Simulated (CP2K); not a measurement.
**GaHClOF (SMILES [OH][Ga]([F])[Cl]) at GFN1-xTB**

What is the energy change on altering one bond length of GaHClOF at GFN1-xTB? 

The results are computed with CP2K 2026.2.

5 further runs of the same task are left out: 1 that didn't finish, 4 set aside as unsound or not needed. Runs told in other sessions of the task aren't counted.

### 1 The structure to begin with

The species is GaHClOF (5 atoms), meant as a singlet with charge 0. As SMILES, `[OH][Ga]([F])[Cl]`. Geometry: relaxed at PBE0-D4/def2-TZVP. This is one conformer, not always the lowest.

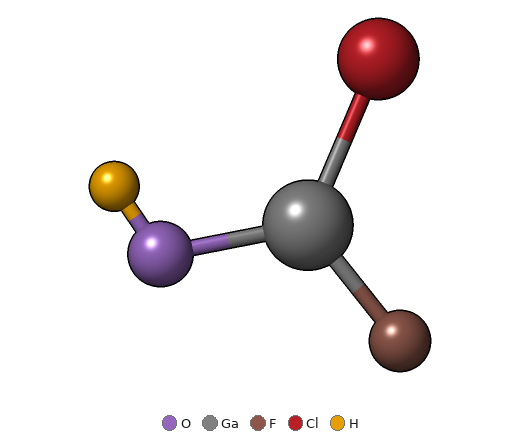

The structure, seen from a chosen angle (oxygen purple, gallium grey, fluorine brown, chlorine red, hydrogen amber).

### 2 The energy at GFN1-xTB

The input, molecule.xyz:

```xyz
5

O     -0.411400    -1.212900     0.567400
Ga     0.024700     0.194000    -0.397200
F     -0.341800     0.143700    -2.089800
Cl     0.960300     1.923100     0.382300
H     -0.182000    -1.121400     1.495800
```

The input, qs.inp:

```
&GLOBAL
   PROJECT_NAME qs
   RUN_TYPE ENERGY
   PRINT_LEVEL MEDIUM
&END GLOBAL

&FORCE_EVAL
   METHOD QUICKSTEP
   &DFT
      CHARGE 0
      MULTIPLICITY 1
      # Quickstep
      &QS
         METHOD XTB
         EPS_DEFAULT 1.0E-10
         &XTB
            GFN_TYPE TBLITE
            &TBLITE
               METHOD GFN1
            &END TBLITE
            CHECK_ATOMIC_CHARGES F
         &END XTB
      &END QS
      # no periodic images
      &POISSON
         PERIODIC NONE
         POISSON_SOLVER ANALYTIC
      &END POISSON
      &SCF
         SCF_GUESS ATOMIC
         EPS_SCF 1.0E-07
         MAX_SCF 150
         ADDED_MOS 2
         &DIAGONALIZATION
            ALGORITHM STANDARD
         &END DIAGONALIZATION
         &MIXING
            METHOD DIRECT_P_MIXING
            ALPHA 0.4
         &END MIXING
         &SMEAR ON
            METHOD FERMI_DIRAC
            ELECTRONIC_TEMPERATURE [K] 300
         &END SMEAR
      &END SCF
      # extra output
      &PRINT
         &MOMENTS
            PERIODIC F
            REFERENCE COM
            MAX_MOMENT 1
         &END MOMENTS
         &MO ON
            ENERGIES T
            OCCUPATION_NUMBERS T
            NDIGITS 6
            &EACH
               QS_SCF 0
            &END EACH
            ADD_LAST NUMERIC
         &END MO
         &HIRSHFELD OFF
         &END HIRSHFELD
      &END PRINT
   &END DFT
   &SUBSYS
      # box in angstrom
      &CELL
         ABC [angstrom] 11.4 13.1 13.6
         PERIODIC NONE
      &END CELL
      &TOPOLOGY
         COORD_FILE_NAME molecule.xyz
         COORD_FILE_FORMAT XYZ
         &CENTER_COORDINATES
         &END CENTER_COORDINATES
      &END TOPOLOGY
   &END SUBSYS
&END FORCE_EVAL
```

Command:

```sh
$ OMP_NUM_THREADS=1 cp2k.psmp -i qs.inp > qs.out 2>&1
```

Output:

```text
CP2K| version string:                                       CP2K version 2026.2
[...]
 GLOBAL| Method name                                                        CP2K
[...]
 GLOBAL| Run type                                                         ENERGY
[...]
                             - Atoms:                                          5
[...]
                             - Spherical basis functions:                     28
[...]
 Number of electrons:                                                         24
[...]
  *** SCF run converged in    24 steps ***
[...]
  Fermi energy:                                                -0.29232840242472
[...]
 TB_DIPOLE| Moment [Debye]          0.93450511       0.80575782       2.82147538
 TB_DIPOLE| Derivative [a.u.]       0.00000000       0.00000000       0.00000000
[...]
 ENERGY| Total FORCE_EVAL ( QS ) energy [hartree]            -16.079873433893571
[...]
```

Run time: 1 s. Hardware: 1 thread of Intel Xeon 6975P-C (Granite Rapids), shared host; peak memory 0.18 GiB.

### 3 The distorted shape at the same level

The input, molecule.xyz:

```xyz
5

O     -0.445812    -1.226626     0.428133
Ga    -0.009712     0.180274    -0.536467
F     -0.376212     0.129974    -2.229067
Cl     0.925888     1.909374     0.243033
H     -0.182000    -1.121400     1.495800
```

The input, gas.inp:

```
&GLOBAL
  PROJECT gas
  RUN_TYPE ENERGY
  PRINT_LEVEL MEDIUM
&END GLOBAL
&FORCE_EVAL
  METHOD QS
  &DFT
    &QS
      METHOD XTB
      EPS_DEFAULT 1.0E-10
      &XTB
        GFN_TYPE TBLITE
        &TBLITE
          METHOD GFN1
        &END TBLITE
        CHECK_ATOMIC_CHARGES F
      &END XTB
    &END QS
    &POISSON
      PERIODIC NONE
      POISSON_SOLVER ANALYTIC
    &END POISSON
    &SCF
      SCF_GUESS ATOMIC
      EPS_SCF 1.0E-07
      MAX_SCF 150
      ADDED_MOS 2
      &DIAGONALIZATION
        ALGORITHM STANDARD
      &END DIAGONALIZATION
      &MIXING
        METHOD DIRECT_P_MIXING
        ALPHA 0.4
      &END MIXING
      &SMEAR ON
        METHOD FERMI_DIRAC
        ELECTRONIC_TEMPERATURE [K] 300
      &END SMEAR
    &END SCF
    &PRINT
      &MOMENTS
        PERIODIC F
        REFERENCE COM
        MAX_MOMENT 1
      &END MOMENTS
      &MO ON
        ENERGIES T
        OCCUPATION_NUMBERS T
        NDIGITS 6
        &EACH
          QS_SCF 0
        &END EACH
        ADD_LAST NUMERIC
      &END MO
      &HIRSHFELD OFF
      &END HIRSHFELD
    &END PRINT
  &END DFT
  &SUBSYS
    &CELL
      ABC 11.4 13.1 13.7
      PERIODIC NONE
    &END CELL
    &TOPOLOGY
      COORD_FILE_NAME molecule.xyz
      COORD_FILE_FORMAT XYZ
      &CENTER_COORDINATES
      &END CENTER_COORDINATES
    &END TOPOLOGY
  &END SUBSYS
&END FORCE_EVAL
```

Command:

```sh
$ OMP_NUM_THREADS=1 cp2k.psmp -i gas.inp -o gas.out
```

Output:

```text
CP2K| version string:                                       CP2K version 2026.2
[...]
 GLOBAL| Method name                                                        CP2K
[...]
 GLOBAL| Run type                                                         ENERGY
[...]
                             - Atoms:                                          5
[...]
                             - Spherical basis functions:                     28
[...]
 Number of electrons:                                                         24
[...]
  *** SCF run converged in    33 steps ***
[...]
  Fermi energy:                                                -0.29131640309022
[...]
 TB_DIPOLE| Moment [Debye]          0.94144863       0.72871952       3.02634853
 TB_DIPOLE| Derivative [a.u.]       0.00000000       0.00000000       0.00000000
[...]
 ENERGY| Total FORCE_EVAL ( QS ) energy [hartree]            -16.066706496398965
[...]
```

Wall time 0.95 s (1 thread of Intel Xeon 6975P-C (Granite Rapids), shared host); peak memory 0.18 GiB.

### 4 Summary of results

At GFN1-xTB:

| quantity | value |
| --- | --- |
| first shape: total energy | -16.07987 Eh |
| first shape: dipole moment (from atomic charges alone) | 3.08 D |
| first shape: HOMO energy | -13.10 eV |
| first shape: LUMO energy | -7.06 eV |
| first shape: HOMO–LUMO gap | 6.05 eV |
| first shape: dispersion energy | -2.98 kJ/mol |
| distorted shape: total energy | -16.06671 Eh |
| distorted shape: dipole moment (from atomic charges alone) | 3.25 D |
| distorted shape: HOMO energy | -13.08 eV |
| distorted shape: LUMO energy | -7.03 eV |
| distorted shape: HOMO–LUMO gap | 6.05 eV |
| distorted shape: dispersion energy | -2.98 kJ/mol |
| energy change with the O1–H5 bond stretched from 0.961 to 1.105 Å | 0.358 eV |

In words: With the O1–H5 bond stretched from 0.961 to 1.105 Å the energy rises by 0.36 eV (8.3 kcal/mol). The first shape isn't relaxed at this level, so the change isn't measured from a minimum. The dipole (first shape) comes from point charges on the atoms alone, without atomic dipoles, so it is partial. The dipole (distorted shape) comes from point charges on the atoms alone, without atomic dipoles, so it is partial.
